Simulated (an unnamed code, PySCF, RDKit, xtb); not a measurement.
# SiN2H3BrF2: from the formula to a structure, part 2 of 2

Only the formula SiN2H3BrF2 is given. Aim: find the structure of lowest free energy at 298.15 K, then its properties.

xtb, the unnamed code and PySCF; isolated molecules. The steps go on from the part before.

**11. c151b at CCSD(T)/def2-SVP**

input.yaml

```yaml
crystal:
  periodic: [false, false, false]
  atoms:
    - symbol: Br
      position_ang: [0.356102, 1.655649, -1.314524]
    - symbol: F
      position_ang: [2.738634, 1.028611, 0.702598]
    - symbol: F
      position_ang: [0.336025, 0.290015, 1.437689]
    - symbol: N
      position_ang: [0.801583, -1.971157, -1.192990]
    - symbol: N
      position_ang: [1.718966, -1.185994, -0.460266]
    - symbol: Si
      position_ang: [1.360148, 0.355438, 0.178703]
    - symbol: H
      position_ang: [0.382960, -1.412556, -1.951994]
    - symbol: H
      position_ang: [0.037425, -2.278446, -0.576514]
    - symbol: H
      position_ang: [2.685600, -1.514768, -0.531038]
basis:
  gaussian:
    orbitals: def2-SVP
correlation:
  method: ccsd_t
  frozen_orbitals: {H: 0, Br: 9, Si: 5, "N": 1, F: 1}
```

On the command line:

```console
dft run input.yaml --threads 2 --pin off --max-ram 4350MiB --events-out events.jsonl --progress --plain --runs-dir runs
```

What it wrote, shortened:

```text
Warning: RAYON_NUM_THREADS=2 ignored (pool sized by the plan → 2); use --threads N
Functional definition: HF
  name "HF"
[...]
1167 factors; integrals over basis functions are off by at most 1.3e-3 eV
[...]
mean field -86270.51394439 eV, -3170.3829112017 hartree, gradient 7.8e-7 eV, S^2 0.000000; 0 other end points of the search recorded, 0 dependent functions left out
18 core orbitals not correlated: weight in the atoms' cores, before any rotation towards them, 1.000 or more for the frozen orbitals, at most 0.000 for the correlated occupied ones
reference -86270.51394439 eV, -3170.3829112017 hartree; 24, 24 occupied and 79, 79 virtual orbitals, 1167 factors
second order -27.94731814 eV of doubles, -0.00000000 eV of singles
cycle   1  -27.95030781 eV  change   -3.0e-3 eV  update   1.0e-1
[...]
cycle   9  -28.61768436 eV  change   -2.0e-5 eV  update   2.1e-5
perturbative correction -0.61409663 eV, -0.0225676348 hartree
Total energy: -86299.74572538 eV, -3171.4571593390 hartree
```

Run time: 22 s. Hardware: 2 threads of Intel Xeon Platinum 8375C at 2.90GHz (Ice Lake), shared host; peak memory 0.71 GiB.

**12. Free energies and the winner**

Energies in kcal/mol from c151b; G adds the thermal terms to the CCSD(T)/def2-SVP + MP2/def2-TZVPP - MP2/def2-SVP energy. The columns left of the relaxed level are at the tight-binding geometries.

| label | SMILES | spin | GFN2-xTB | HF/STO-3G | r2SCAN-D4/def2-SVP | PBE-D3(BJ)/def2-SVP | HF/def2-SVP | MP2/def2-SVP | CCSD(T)/def2-SVP + MP2/def2-TZVPP - MP2/def2-SVP | G | share at equilibrium | T1 |
| --- | --- | --- | --- | --- | --- | --- | --- | --- | --- | --- | --- | --- |
| c151b | NN[Si](F)(F)Br | singlet | 0.0 | 0.0 | 0.0 | 0.0 | 0.0 | 0.0 | 0.0 | 0.0 | 55.6 % | 0.010 |
| c151a | NN[Si](F)(F)Br | singlet | -0.4 | 0.2 | -0.3 | -0.2 | -0.6 | -0.3 | -0.1 | 0.1 | 44.4 % | 0.010 |
| c772b | [NH3+][N-][Si](F)(F)Br | singlet | 28.7 | 70.4 | 29.6 | 27.3 | 36.7 | 31.7 | 29.4 | 29.4 | < 0.1 % | 0.011 |

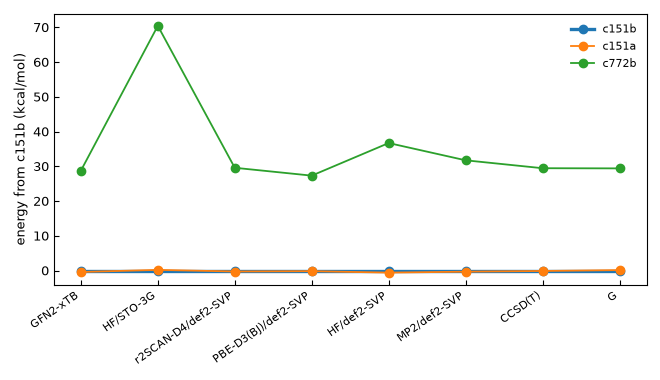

The finalists at each level, measured from c151b.

Lowest found: c151b, `NN[Si](F)(F)Br`, a singlet of point group C1. Bond lengths: N4–N5 1.412 Å, Br1–Si6 2.220 Å, F2–Si6 1.621 Å, F3–Si6 1.624 Å, N5–Si6 1.707 Å, N4–H7 1.031 Å, N4–H8 1.029 Å, N5–H9 1.023 Å. Some angles: N4–N5–Si6 124.0°, Br1–Si6–F2 111.0°, Br1–Si6–F3 105.1°, Br1–Si6–N5 111.9°, F2–Si6–F3 107.6°, F2–Si6–N5 108.5°, F3–Si6–N5 112.7°, N4–N5–H9 113.5°, Si6–N5–H9 121.0°, N5–N4–H7 110.1°.

```xyz
9

Br    0.3561    1.6556   -1.3145
F     2.7386    1.0286    0.7026
F     0.3360    0.2900    1.4377
N     0.8016   -1.9712   -1.1930
N     1.7190   -1.1860   -0.4603
Si    1.3601    0.3554    0.1787
H     0.3830   -1.4126   -1.9520
H     0.0374   -2.2784   -0.5765
H     2.6856   -1.5148   -0.5310
```

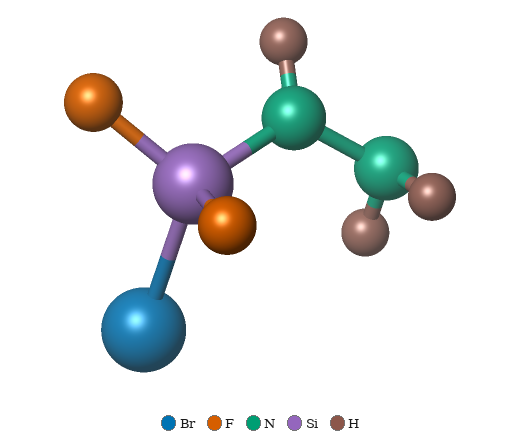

The lowest structure found, seen from a chosen angle (bromine blue, fluorine orange, nitrogen teal, silicon purple, hydrogen brown).

**13. Density, orbitals and dipole (PBE0/def2-SVPD)**

Changes to input.yaml since step 11:

```diff
@@ -9,5 +9,5 @@
       position_ang: [0.336025, 0.290015, 1.437689]
-    - symbol: N
+    - symbol: "N"
       position_ang: [0.801583, -1.971157, -1.192990]
-    - symbol: N
+    - symbol: "N"
       position_ang: [1.718966, -1.185994, -0.460266]
@@ -23,5 +23,8 @@
   gaussian:
-    orbitals: def2-SVP
-correlation:
-  method: ccsd_t
-  frozen_orbitals: {H: 0, Br: 9, Si: 5, "N": 1, F: 1}
+    orbitals: def2-SVPD
+total_charge: 0
+hamiltonian:
+  xc: {name: PBE0}
+output:
+  forces: true
+  orbitals: {seedname: orbitals}
```

On the command line:

```console
dft run input.yaml --threads 2 --pin off --max-ram 4350MiB --events-out events.jsonl --progress --plain --runs-dir runs
```

What it wrote, shortened:

```text
Warning: RAYON_NUM_THREADS=2 ignored (pool sized by the plan → 2); use --threads N
Functional definition: PBE0
  name "PBE0"
[...]
1692 factors; integrals over basis functions are off by at most 1.2e-3 eV
[...]
mean field -86354.44831944 eV, -3173.4674425921 hartree, gradient 5.1e-5 eV, S^2 0.000000; 0 other end points of the search recorded, 0 dependent functions left out
[...]
reference -86354.44836217 eV, -3173.4674441623 hartree; 42, 42 occupied and 133, 133 virtual orbitals, 1692 factors
Total energy: -86354.44836217 eV, -3173.4674441623 hartree
Atom 0 at     0.356102     1.655649    -1.314524 Å, force     0.147029    -0.148333     0.246493 eV/Å
Atom 1 at     2.738634     1.028611     0.702598 Å, force    -0.331389    -0.155373    -0.110441 eV/Å
Atom 2 at     0.336025     0.290015     1.437689 Å, force     0.215485     0.045486    -0.250607 eV/Å
Atom 3 at     0.801583    -1.971157    -1.192990 Å, force    -0.432431     0.461129     0.175255 eV/Å
Atom 4 at     1.718966    -1.185994    -0.460266 Å, force     0.224981     0.001575    -0.065005 eV/Å
Atom 5 at     1.360148     0.355438     0.178703 Å, force     0.006207    -0.114396    -0.069307 eV/Å
Atom 6 at     0.382960    -1.412556    -1.951994 Å, force     0.253375    -0.310962     0.326279 eV/Å
Atom 7 at     0.037425    -2.278446    -0.576514 Å, force     0.408793     0.082676    -0.281783 eV/Å
Atom 8 at     2.685600    -1.514768    -0.531038 Å, force    -0.492051     0.138196     0.029114 eV/Å
Dipole moment:    -0.062860    -0.249255    -0.254620 e Å
```

Run time: 7.8 s. Hardware: 2 threads of Intel Xeon Platinum 8375C at 2.90GHz (Ice Lake), shared host.

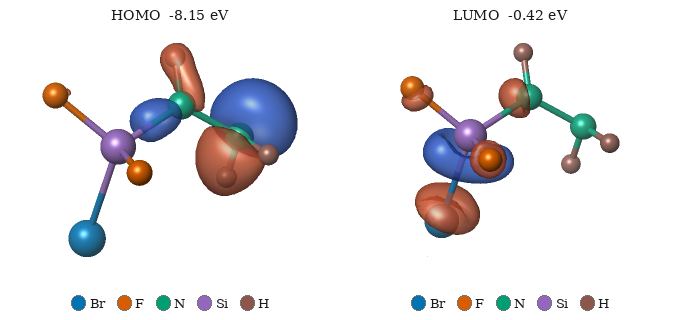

Frontier orbitals of this run, surfaces at ±0.2 Å^-3/2.

**14. Frequencies after a tight-binding relaxation (GFN2-xTB)**

start.xyz

```xyz
9
c151b
Br     0.356102     1.655649    -1.314524
F      2.738634     1.028611     0.702598
F      0.336025     0.290015     1.437689
N      0.801583    -1.971157    -1.192990
N      1.718966    -1.185994    -0.460266
Si     1.360148     0.355438     0.178703
H      0.382960    -1.412556    -1.951994
H      0.037425    -2.278446    -0.576514
H      2.685600    -1.514768    -0.531038
```

On the command line:

```console
xtb start.xyz --gfn 2 --ohess tight
```

What it wrote, shortened:

```text
* xtb version 6.7.1
[...]
          :  # basis functions                  39          :
[...]
          :  # electrons                        38          :
[...]
          :  Hamiltonian                  GFN2-xTB          :
[...]
          :  net charge                          0          :
          :  unpaired electrons                  0          :
[...]
   *** convergence criteria satisfied after 15 iterations ***
[...]
   *** GEOMETRY OPTIMIZATION CONVERGED AFTER 19 ITERATIONS ***
[...]
   *** convergence criteria satisfied after 3 iterations ***
[...]
         ::                     SUMMARY                     ::
         :::::::::::::::::::::::::::::::::::::::::::::::::::::
         :: total energy             -22.792391118648 Eh    ::
         :: gradient norm              0.000168433453 Eh/a0 ::
         :: HOMO-LUMO gap              6.256327607532 eV    ::
         ::.................................................::
         :: SCC energy               -22.911599750098 Eh    ::
         :: -> isotropic ES            0.056358976761 Eh    ::
         :: -> anisotropic ES         -0.004185182148 Eh    ::
         :: -> anisotropic XC         -0.010266753181 Eh    ::
         :: -> dispersion             -0.006712656988 Eh    ::
         :: repulsion energy           0.119208631451 Eh    ::
         :: add. restraining           0.000000000000 Eh    ::
         :: total charge              -0.000000000000 e     ::
         :::::::::::::::::::::::::::::::::::::::::::::::::::::
[...]
        19        2.0000           -0.4129565             -11.2371 (HOMO)
        20                         -0.1830405              -4.9808 (LUMO)
[...]
molecular dipole:
                 x           y           z       tot (Debye)
 q only:       -0.094      -0.657      -0.585
   full:        0.453      -1.193       0.436       3.428
molecular quadrupole (traceless):
[...]
          | TOTAL ENERGY              -22.792391118667 Eh   |
          | TOTAL ENTHALPY            -22.734504102547 Eh   |
          | TOTAL FREE ENERGY         -22.778920098368 Eh   |
          | GRADIENT NORM               0.000168524063 Eh/α |
[...]
```

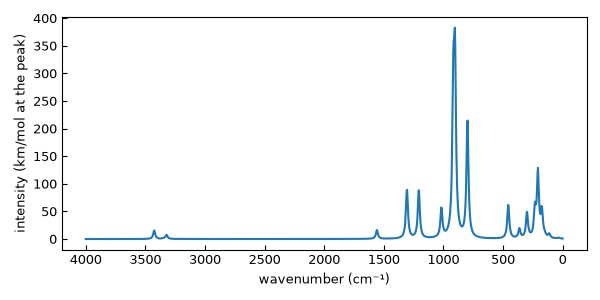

Harmonic infrared spectrum, unscaled, lines broadened by 10 cm⁻¹.

**15. Electronic excitations (TD-CAM-B3LYP/def2-SVPD)**

An in-house driver calls PySCF's response routines at TD-CAM-B3LYP/def2-SVPD; it has no typed input.

What it wrote:

```text
coarse grid: 42000 points
cycle   1  E = -3174.1371496215  dE = -4.881e-01  |g| = 7.363e-01  |ddm| = 4.352e+00
cycle   2  E = -3174.1022153955  dE =  3.493e-02  |g| = 9.274e-01  |ddm| = 2.053e+00
cycle   3  E = -3174.2408325002  dE = -1.386e-01  |g| = 7.015e-02  |ddm| = 8.494e-01
cycle   4  E = -3174.2416260120  dE = -7.935e-04  |g| = 2.625e-02  |ddm| = 1.262e-01
cycle   5  E = -3174.2417800008  dE = -1.540e-04  |g| = 7.899e-03  |ddm| = 6.217e-02
cycle   6  E = -3174.2417929666  dE = -1.297e-05  |g| = 2.179e-03  |ddm| = 1.306e-02
cycle   7  E = -3174.2417942673  dE = -1.301e-06  |g| = 6.691e-04  |ddm| = 5.858e-03
final grid: 86312 points
cycle   8  E = -3174.2417746948  dE = -6.488e-08  |g| = 6.935e-04  |ddm| = 2.770e-03
cycle   9  E = -3174.2417746668  dE =  2.799e-08  |g| = 8.066e-04  |ddm| = 1.598e-03
cycle  10  E = -3174.2417747897  dE = -1.229e-07  |g| = 6.587e-05  |ddm| = 7.666e-04
cycle  11  E = -3174.2417747906  dE = -8.695e-10  |g| = 1.468e-05  |ddm| = 9.041e-05
converged SCF energy = -3174.2417747906

Static polarisability (au): isotropic 61.170, principal 53.035 61.582 68.894

Singlet excitations
state   eV       nm        f      main configurations
  1   6.7002    185.0   0.02050   H->L 0.64, H-1->L 0.16
  2   6.8585    180.8   0.01030   H-1->L 0.50, H-1->L+1 0.22, H->L 0.12
  3   7.2771    170.4   0.01220   H->L+1 0.48, H-1->L+1 0.11
  4   7.4078    167.4   0.02501   H-2->L 0.51, H-1->L+1 0.18, H-3->L 0.09
  5   7.5176    164.9   0.03896   H-3->L 0.52, H->L+2 0.14
  6   7.6403    162.3   0.06416   H-1->L+1 0.33, H-1->L 0.13, H-2->L 0.13
  7   8.0048    154.9   0.01648   H->L+3 0.29, H->L+2 0.22, H->L+1 0.12
  8   8.1294    152.5   0.00756   H->L+3 0.19, H->L+4 0.18, H->L+2 0.12

Triplet excitations (Tamm-Dancoff, eV): 6.3325 6.5335 6.8985
```

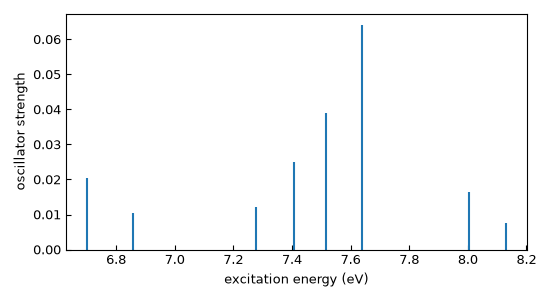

Vertical excitations as sticks.

The roots found:

| excited state | energy (eV) | strength |
| --- | --- | --- |
| 1 | 6.700 | 0.0205 |
| 2 | 6.859 | 0.0103 |
| 3 | 7.277 | 0.0122 |
| 4 | 7.408 | 0.0250 |
| 5 | 7.518 | 0.0390 |
| 6 | 7.640 | 0.0642 |
| 7 | 8.005 | 0.0165 |
| 8 | 8.129 | 0.0076 |

**16. NMR shieldings (GIAO PBE0/pcSseg-1)**

An in-house driver calls PySCF's response routines at GIAO PBE0/pcSseg-1; it has no typed input.

What it wrote:

```text
coarse grid: 42000 points
cycle   1  E = -3173.6621547814  dE = -5.945e-01  |g| = 1.011e+00  |ddm| = 2.934e+00
cycle   2  E = -3173.5655341851  dE =  9.662e-02  |g| = 1.182e+00  |ddm| = 1.183e+00
cycle   3  E = -3173.7615165310  dE = -1.960e-01  |g| = 2.095e-01  |ddm| = 7.855e-01
cycle   4  E = -3173.7671628614  dE = -5.646e-03  |g| = 4.364e-02  |ddm| = 1.142e-01
cycle   5  E = -3173.7674048776  dE = -2.420e-04  |g| = 1.579e-02  |ddm| = 3.705e-02
cycle   6  E = -3173.7674556717  dE = -5.079e-05  |g| = 2.333e-03  |ddm| = 1.182e-02
cycle   7  E = -3173.7674565866  dE = -9.149e-07  |g| = 7.398e-04  |ddm| = 2.363e-03
final grid: 86312 points
cycle   8  E = -3173.7674473060  dE =  2.356e-08  |g| = 8.864e-04  |ddm| = 1.438e-03
cycle   9  E = -3173.7674471792  dE =  1.268e-07  |g| = 1.185e-03  |ddm| = 1.674e-03
cycle  10  E = -3173.7674474899  dE = -3.107e-07  |g| = 8.781e-05  |ddm| = 9.171e-04
cycle  11  E = -3173.7674474914  dE = -1.495e-09  |g| = 1.283e-05  |ddm| = 7.044e-05
cycle  12  E = -3173.7674474914  dE = -2.501e-11  |g| = 4.215e-06  |ddm| = 1.274e-05
converged SCF energy = -3173.7674474914

GIAO shielding tensors (ppm)
atom      isotropic    diamagn.    paramagn.     s11        s22        s33       span
  0 Br    2599.630    3126.942    -527.312   2291.457   2532.256   2975.175    683.718
  1 F      309.532     467.522    -157.990    259.302    278.802    390.491    131.189
  2 F      284.495     471.979    -187.484    226.510    241.202    385.773    159.263
  3 N      206.495     312.908    -106.412    157.239    204.674    257.572    100.333
  4 N      189.491     319.687    -130.196    155.411    186.201    226.861     71.450
  5 Si     390.036     876.783    -486.747    356.711    387.687    425.711     69.000
  6 H       28.382      30.424      -2.042     20.938     28.680     35.528     14.590
  7 H       28.557      30.797      -2.239     21.880     25.782     38.011     16.131
  8 H       27.850      28.048      -0.198     19.429     26.641     37.479     18.050
```

Isotropic shieldings, averaged over atoms that the bond graph makes equivalent (absolute, not shifts; non-relativistic, which misses 10 ppm and more beside bromine and heavier atoms):

| atoms | shielding (ppm) |
| --- | --- |
| Br1 | 2599.6 |
| F2, F3 | 297.0 |
| N4 | 206.5 |
| N5 | 189.5 |
| Si6 | 390.0 |
| H7, H8 | 28.47 |
| H9 | 27.85 |

**17. The cation at the same geometry (PBE0/def2-SVPD)**

Changes to input.yaml since step 13:

```diff
@@ -9,5 +9,5 @@
       position_ang: [0.336025, 0.290015, 1.437689]
-    - symbol: "N"
+    - symbol: N
       position_ang: [0.801583, -1.971157, -1.192990]
-    - symbol: "N"
+    - symbol: N
       position_ang: [1.718966, -1.185994, -0.460266]
@@ -24,7 +24,7 @@
     orbitals: def2-SVPD
-total_charge: 0
 hamiltonian:
   xc: {name: PBE0}
-output:
-  forces: true
-  orbitals: {seedname: orbitals}
+total_charge: 1
+magnetization:
+  spin_polarized: true
+  initial_magnetization: 1
```

On the command line:

```console
dft run input.yaml --threads 2 --pin off --max-ram 4350MiB --events-out events.jsonl --progress --plain --runs-dir runs
```

What it wrote:

```text
Warning: RAYON_NUM_THREADS=2 ignored (pool sized by the plan → 2); use --threads N
[... 2 set-up lines as earlier in the session ...]
  parameter a = 0.25
  parameter kappa = 0.804
  parameter beta = 0.06672455060314922
  exchange = (1 - a)*pbe_x(kappa = kappa, mu = beta*pi^2/3) + a*exact_x
  correlation = pbe_c(beta = beta)
1692 factors; integrals over basis functions are off by at most 1.2e-3 eV
mean field evaluation 1: about -86327.4419 eV, gradient 6.4e1 eV
mean field evaluation 2: about -86263.8465 eV, gradient 1.3e2 eV
mean field evaluation 4: about -86338.8210 eV, gradient 3.1e1 eV
mean field evaluation 8: about -86343.8978 eV, gradient 1.0e0 eV
mean field evaluation 16: about -86344.1092 eV, gradient 1.6e0 eV
mean field evaluation 32: about -86344.1616 eV, gradient 3.2e-5 eV
mean field evaluation 64: about -86343.9933 eV, gradient 1.6e0 eV
mean field -86344.16164066 eV, -3173.0894141195 hartree, gradient 4.3e-6 eV, S^2 0.758210; 4 other end points of the search recorded, 0 dependent functions left out
reference -86344.16169206 eV, -3173.0894160084 hartree; 42, 41 occupied and 133, 134 virtual orbitals, 1692 factors
Total energy: -86344.16169206 eV, -3173.0894160084 hartree
```

It took 52 s on 2 threads of Intel Xeon Platinum 8375C at 2.90GHz (Ice Lake), shared host; peak memory 0.94 GiB.

Difference from the parent: 10.29 eV.

**18. The anion at the same geometry (PBE0/def2-SVPD)**

input.yaml

```yaml
crystal:
  periodic: [false, false, false]
  atoms:
    - {symbol: Br, position_ang: [0.356102, 1.655649, -1.314524]}
    - {symbol: F, position_ang: [2.738634, 1.028611, 0.702598]}
    - {symbol: F, position_ang: [0.336025, 0.290015, 1.437689]}
    - {symbol: N, position_ang: [0.801583, -1.971157, -1.192990]}
    - {symbol: "N", position_ang: [1.718966, -1.185994, -0.460266]}
    - {symbol: Si, position_ang: [1.360148, 0.355438, 0.178703]}
    - {symbol: H, position_ang: [0.382960, -1.412556, -1.951994]}
    - {symbol: H, position_ang: [0.037425, -2.278446, -0.576514]}
    - {symbol: H, position_ang: [2.685600, -1.514768, -0.531038]}
basis:
  gaussian: {orbitals: def2-SVPD}
total_charge: -1
magnetization: {spin_polarized: true, initial_magnetization: 1}
hamiltonian: {xc: pbe0}
scf: {lower_state_search: off}
```

On the command line:

```console
dft run input.yaml --threads 2 --pin off --max-ram 4350MiB --events-out events.jsonl --progress --plain --runs-dir runs
```

What it wrote, shortened:

```text
Warning: RAYON_NUM_THREADS=2 ignored (pool sized by the plan → 2); use --threads N
[... 2 set-up lines as earlier in the session ...]
[...]
1692 factors; integrals over basis functions are off by at most 1.2e-3 eV
[...]
mean field -86353.58991413 eV, -3173.4358967787 hartree, gradient 8.3e-6 eV, S^2 0.750773; 0 other end points of the search recorded, 0 dependent functions left out
reference -86353.58994987 eV, -3173.4358980921 hartree; 43, 42 occupied and 132, 133 virtual orbitals, 1692 factors
Total energy: -86353.58994987 eV, -3173.4358980921 hartree
Checks for a lower state left out: stability, starts, cluster_reference, orbital_swaps, neighbouring_geometries, increment
```

Wall time 11 s (2 threads of Intel Xeon Platinum 8375C at 2.90GHz (Ice Lake), shared host); peak memory 0.66 GiB.

Parent less the species with the added electron: -0.86 eV. The extra electron isn't bound at this geometry, so the number measures the basis, not the molecule.

**19. The triplet at the same geometry (PBE0/def2-SVPD)**

Changes to input.yaml since step 18:

```diff
@@ -6,3 +6,3 @@
     - {symbol: F, position_ang: [0.336025, 0.290015, 1.437689]}
-    - {symbol: N, position_ang: [0.801583, -1.971157, -1.192990]}
+    - {symbol: "N", position_ang: [0.801583, -1.971157, -1.192990]}
     - {symbol: "N", position_ang: [1.718966, -1.185994, -0.460266]}
@@ -13,6 +13,8 @@
 basis:
-  gaussian: {orbitals: def2-SVPD}
-total_charge: -1
-magnetization: {spin_polarized: true, initial_magnetization: 1}
-hamiltonian: {xc: pbe0}
-scf: {lower_state_search: off}
+  gaussian:
+    orbitals: def2-SVPD
+magnetization:
+  spin_polarized: true
+  initial_magnetization: 2
+hamiltonian:
+  xc: pbe0
```

On the command line:

```console
dft run input.yaml --threads 2 --pin off --max-ram 4350MiB --events-out events.jsonl --progress --plain --runs-dir runs
```

What it wrote, shortened:

```text
Warning: RAYON_NUM_THREADS=2 ignored (pool sized by the plan → 2); use --threads N
[... 7 set-up lines as earlier in the session ...]
1692 factors; integrals over basis functions are off by at most 1.2e-3 eV
mean field evaluation 1: about -86337.2435 eV, gradient 4.9e1 eV
mean field evaluation 2: about -86302.6681 eV, gradient 9.8e1 eV
mean field evaluation 4: about -86344.8712 eV, gradient 2.2e1 eV
mean field evaluation 8: about -86348.0579 eV, gradient 2.2e0 eV
mean field evaluation 16: about -86348.2077 eV, gradient 1.2e-1 eV
mean field evaluation 32: about -86348.2085 eV, gradient 4.5e-4 eV
mean field evaluation 64: about -86348.1889 eV, gradient 1.7e0 eV
mean field -86348.20852468 eV, -3173.2381343641 hartree, gradient 2.0e-5 eV, S^2 2.007563; 6 other end points of the search recorded, 0 dependent functions left out
reference -86348.20856440 eV, -3173.2381358238 hartree; 43, 41 occupied and 132, 134 virtual orbitals, 1692 factors
Total energy: -86348.20856440 eV, -3173.2381358238 hartree
```

It took 32 s on 2 threads of Intel Xeon Platinum 8375C at 2.90GHz (Ice Lake), shared host; peak memory 0.85 GiB.

It lies 6.24 eV above the singlet.

**20. Summary of results**

This closing draws on all 2 parts.

| quantity | value |
| --- | --- |
| lowest structure found | NN[Si](F)(F)Br, singlet, C1 |
| next finalist | NN[Si](F)(F)Br, singlet, 0.1 kcal/mol higher in G |
| share at equilibrium, among the finalists | 55.6 % |
| funnel | 12 starts, 7 minima at GFN2-xTB, 7 screening runs, 3 relaxed, 3 ranked |
| harmonic wavenumbers, lowest and highest (PBE-D3(BJ)/def2-SVP) | 48 and 3497 cm⁻¹ |
| rotational constants, same geometry | 0.07199, 0.04547, 0.036 cm⁻¹ |
| dipole moment (PBE0/def2-SVPD) | 1.74 D |
| HOMO energy (PBE0/def2-SVPD) | -8.15 eV |
| LUMO energy (PBE0/def2-SVPD) | -0.42 eV |
| HOMO–LUMO gap (PBE0/def2-SVPD) | 7.73 eV |
| lowest excitation (TD-CAM-B3LYP/def2-SVPD) | 6.70 eV (f = 0.021) |
| strongest of the states computed, same level | 7.64 eV (f = 0.064) |
| lowest triplet excitation, same level, Tamm-Dancoff | 6.33 eV |
| vertical ionisation energy | 10.29 eV |
| vertical electron affinity | -0.86 eV (unbound: the value depends on the basis) |
| vertical triplet less singlet | +6.24 eV |

**Reading.** The lowest structure found is `NN[Si](F)(F)Br`. The next finalist is drawn with the same bonds. At 0.1 kcal/mol the two aren't resolved. The thermal terms turn the order: in electronic energy alone `NN[Si](F)(F)Br` is lowest. With modes this soft, harmonic terms can't settle so small a difference. GFN2-xTB, HF/STO-3G, r2SCAN-D4/def2-SVP, PBE-D3(BJ)/def2-SVP, HF/def2-SVP and MP2/def2-SVP already put its bonding pattern lowest among the structures in one piece. 2 minima inside the window were never screened. The search is not exhaustive (a finite list of starts, one conformer a finalist), so a lower isomer can't be ruled out. Patterns outside the rules of the enumeration were met only by chance.
